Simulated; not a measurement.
**Run report: GaN, single-point calculation**

- system: GaN (4 atoms in the cell)
- method: DFT, PBEsol, plane waves, PAW, no spin polarisation

The structure was built on a prototype by a generator; it need not be a known phase. Some settings of this run were made unusual or wrong on purpose.

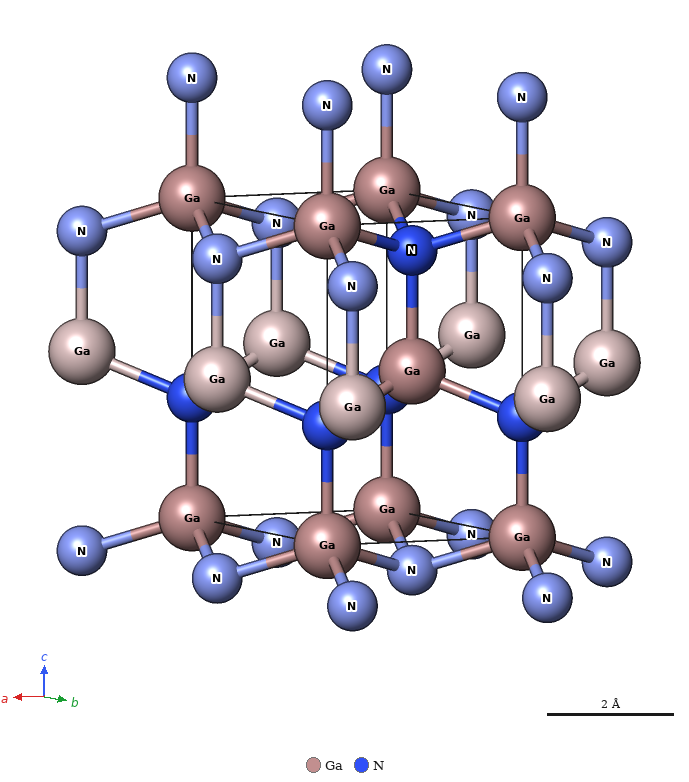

Fig. 1: The structure (ball-and-stick view of the cell of the calculation, seen at an oblique angle; neighbours outside the cell are drawn fainter). Near neighbours in the crystal (not all of them lie inside the picture): Ga has 4 N at 1.95 Å; N has 4 Ga at 1.95 Å.

### The input
```yaml
crystal:
  lattice:
    - [3.1826870481, 2.883e-07, 0.0]
    - [-1.5913437737, 2.7562876918, 0.0]
    - [0.0, 0.0, 5.1857996666]
  atoms:
    - { symbol: Ga, position: [0.0, 0.0, -0.0008058273] }
    - { symbol: "N", position: [0.0, 0.0, 0.3758058273] }
    - { symbol: Ga, position: [0.3333333333, 0.6666666667, 0.4991941727] }
    - { symbol: "N", position: [0.3333333333, 0.6666666667, 0.8758058273] }
basis:
  ecutwfc: 420
kpoints:
  mp_grid: { grid: [1, 1, 1] }
hamiltonian:
  xc: pbesol
scf:
  occupations: { method: gaussian, width: 0.02 }
  max_iter: 50
output:
  forces: true
  eigenvalues: true
  stress: true
```

Hardware: 1 thread of Intel Xeon @ 2.50GHz (Skylake/Cascade Lake), 16 GiB of memory available, shared host.

Command:
```bash
dft run input.yaml --threads 1 --pin off --max-ram 2560MiB --backend cpu --events-out ev --progress --plain --runs-dir out
```

### Output
```
Engine: dft, x86_64-unknown-linux-gnu
Pseudopotentials: kind: paw
Pseudopotential: Ga, paw, valence charge 13, recommended cutoff 420 eV (normal), Ga.paw
Pseudopotential: N, paw, valence charge 5, recommended cutoff 420 eV (normal), N.paw
Functional definition: PBEsol
  exchange = pbesol_x
  correlation = pbesol_c
Crystal: 4 atoms, lattice volume = 45.492 Å³
Basis set: ecut = 420 eV, 893 PW (Γ), exchange–correlation on 48×48×72 points (8 copies of the dense FFT grid, shifted against one another)
Bands: 22, of which v1, the nominal top of the filled ones, is band 18 counted from 1 (17 counted from 0)
Symmetry: 12 space group operations
Space group: P63mc (ITA 186), of the structure as read, at distance tolerance 3.6e-5 Å
k-points: 1
Non-local potential: Ga, projectors of the file, l = 0: 2, l = 1: 2, l = 2: 3, l = 3: 1
Non-local potential: N, projectors of the file, l = 0: 2, l = 1: 2, l = 2: 1
PAW form: soft (Blöchl's): semilocal exchange-correlation on the pseudo side does not see the compensation charge
PAW frozen core: Ga, regenerated for the run's functional, and the local potential with it (the file was generated under x = pbe(κ = 0.804, μ = 0.2195149727645171), c = pbe(β = 0.06672455060314922))
PAW frozen core: N, regenerated for the run's functional, and the local potential with it (the file was generated under x = pbe(κ = 0.804, μ = 0.2195149727645171), c = pbe(β = 0.06672455060314922))
PAW one-centre angular grid: Ga, 590 points (default); XC on 64 Gauss nodes
PAW one-centre angular grid: N, 110 points (default); XC on 64 Gauss nodes
Initial density: superposition of atomic densities (neutral atoms: chi_scale 0, normalization atom), corrected by the library's trained network
Initial wavefunctions: pseudopotential atomic-orbital guess
Functional: x = pbesol(κ = 0.804, μ = 0.12345679012345678), c = pbesol(β = 0.046)
SCF iter   1: F=—  HF=-8230.008954 eV  |F-HF|=—  |Δ(HF+E_count)|=         —  Δρ=1.09e-1  dr2=4.79e0  ethr=1.77e-3  ⟨swp⟩=5.0  Hψ=99  notcnv=0
preconditioner: auto → Resta (q_TF=auto, 2.624 Å⁻¹)  ε∞=5.4  [insulator: Δε(μ)=1.780 eV  Ē_g=15.778 eV  σ=0.020 eV  W_gap=1.00  n_scr=22 (ndim 8)  ℏωp=33.0 eV  f_vac=0.009  D(μ)=0.00/eV (n_scr^D=0)  ε∞_Penn≈5.4]
SCF iter   2: F=—  HF=-8228.550189 eV  |F-HF|=—  |Δ(HF+E_count)|=    1.46e0  Δρ=3.89e-2  dr2=4.11e-1  ethr=1.77e-3  ⟨swp⟩=3.0  Hψ=54  notcnv=0
SCF iter   3: F=—  HF=-8228.485327 eV  |F-HF|=—  |Δ(HF+E_count)|=   6.49e-2  Δρ=1.66e-2  dr2=6.65e-2  ethr=1.14e-3  ⟨swp⟩=3.0  Hψ=52  notcnv=0
SCF iter   4: F=—  HF=-8228.502400 eV  |F-HF|=—  |Δ(HF+E_count)|=   1.71e-2  Δρ=5.10e-3  dr2=7.45e-3  ethr=1.85e-4  ⟨swp⟩=3.0  Hψ=44  notcnv=0
SCF iter   5: F=—  HF=-8228.497619 eV  |F-HF|=—  |Δ(HF+E_count)|=   4.78e-3  Δρ=1.56e-3  dr2=8.80e-4  ethr=2.07e-5  ⟨swp⟩=2.0  Hψ=43  notcnv=0
SCF iter   6: F=—  HF=-8228.498548 eV  |F-HF|=—  |Δ(HF+E_count)|=   9.29e-4  Δρ=2.53e-4  dr2=2.78e-5  ethr=2.44e-6  ⟨swp⟩=2.0  Hψ=44  notcnv=0
SCF iter   7: F=—  HF=-8228.498545 eV  |F-HF|=—  |Δ(HF+E_count)|=   2.29e-6  Δρ=6.79e-5  dr2=1.78e-6  ethr=7.73e-8  ⟨swp⟩=2.0  Hψ=37  notcnv=0
SCF iter   8: F=—  HF=-8228.498547 eV  |F-HF|=—  |Δ(HF+E_count)|=   1.72e-6  Δρ=3.79e-5  dr2=3.56e-7  ethr=4.94e-9  ⟨swp⟩=2.0  Hψ=40  notcnv=0
SCF iter   9: F=-8228.498547 eV  HF=-8228.498547 eV  |F-HF|=8.34e-9  |Δ(HF+E_count)|=   1.53e-8  Δρ=1.27e-5  dr2=4.44e-8  ethr=2.78e-10  ⟨swp⟩=4.0  Hψ=80  notcnv=0
SCF 1 converged in 9 iterations: F = -8228.498547 eV  dr2 = 4.44e-8
  greatest PAW one-centre occupation: 0.997 electrons in one spin orbital (limit 2), on the Ga atom at site 2 (counted from 0), in its partial waves of l = 2
SCF converged after 9 iterations
Free energy (F): -8228.498547 eV
Harris-Foulkes:  -8228.498547 eV  (|F-HF|=8.34e-9)
Internal energy: -8228.498547 eV  (E = F + TS)
E sigma→0 (E₀):  -8228.498547 eV
Fermi energy:    12.028015 eV
--- Per-component energies (eV) ---
  E_band       = 21.754867
  E_kinetic    = 524.641019
  E_local      = -3933.707394  (includes V_loc(G=0)·N_el)
  E_nonlocal   = 960.017670
  E_hartree    = 1819.259388
  E_xc         = -251.063777
  E_vxc        = -262.738087  (∫ρ·V_xc dr)
  E_paw        = -4171.414660  (= ΣΔE_a)
  E_vpaw       = -904.976693  (= ΣTr[D̂ρ^β])
  E_aug_tail   = 0.000166  (compensation charges beyond the density's cutoff)
  E_ewald      = -3178.013112
  E_core_change = 1.782153  (= ΣΔE_core)
  E_smearing   = -0.000000  (= −TS)
  E_closure    = -0.000000  (closes the sum)
  Σ components = -8228.498547   (vs F -8228.498547, Δ=0.00e0)
--- Forces (eV/Å), atoms counted from 1 ---
  atom   1  Ga     0.00000000     0.00000000     1.63375788
  atom   2  N     -0.00000000     0.00000000    -1.63406055
  atom   3  Ga     0.00000000     0.00000000     1.63375788
  atom   4  N     -0.00000000    -0.00000000    -1.63406055
  max |Σ_I F_I| component: 6.05e-4 eV/Å
--- Stress (GPa, compression-positive) ---
       39.788425      -0.000000       0.000000
       -0.000000      39.788425      -0.000000
        0.000000      -0.000000       7.547788
  P = ⅓ Tr σ = 29.0415 GPa (290.415 kbar)
--- Band table (eV) ---
  k-point 0: bands = ["-5.1808", "-4.8754", "-4.1079", "-4.0232", "-4.0232", "-3.9674", "-3.9674", "-3.8690", "-3.8690", "-3.7794", "-3.7794", "-1.4976", "3.1236", "10.2167", "10.2167", "11.2621", "11.4990", "11.4990", "12.5568", "14.3983", "19.5422", "19.5422"]
```

### Outcome

| quantity | value |
| --- | --- |
| outcome | converged |
| space group (tolerance 0.01 Å) | P6₃mc (186) |
| electrons treated | 36 |
| free energy | −8228.4985 eV |
| Fermi energy | 12.028 eV |
| gap on the k-point mesh | 1.06 eV |
| pressure | 29.04 GPa |
| largest force (length of the vector) | 1.634 eV/Å |
| wall time | 0.72 s |
| peak memory | 0.3 GiB |

### Diagnosis

This input holds a deliberate fault: one k-point for a small cell (`kpoints.mp_grid.grid`). One point cannot sample the zone of a small cell. The run converged all the same; its numbers are those of the faulty input and shouldn't be used.
